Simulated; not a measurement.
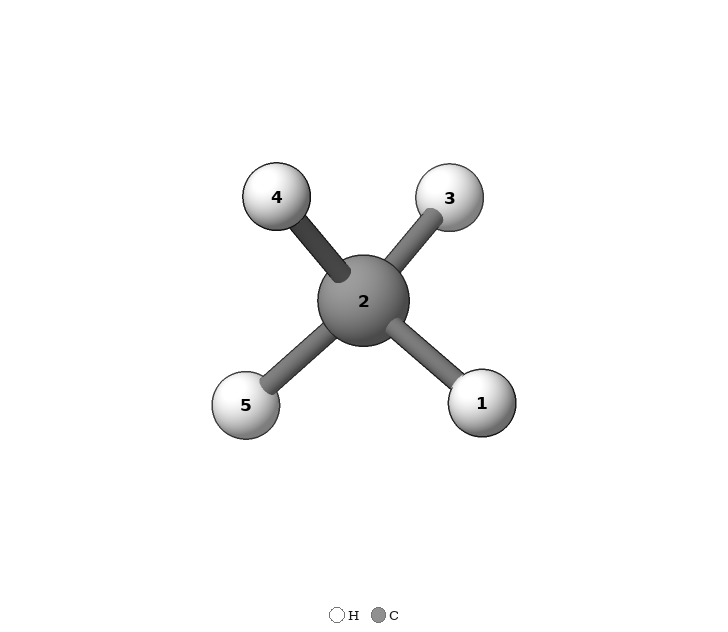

Atoms carry their numbers in the input. The geometry was computed by an optimisation with PBE0-D4/def2-TZVP.

What are the angles H1–C2–H3?

```
   angle  degrees
H1–C2–H3    109.5
```

Timing: the PBE0-D4/def2-TZVP relaxation behind this (5 atoms in its input) took 0.5 s (wall time) on 8 threads of Arm Neoverse V1. The host was shared, and the program was a development build.
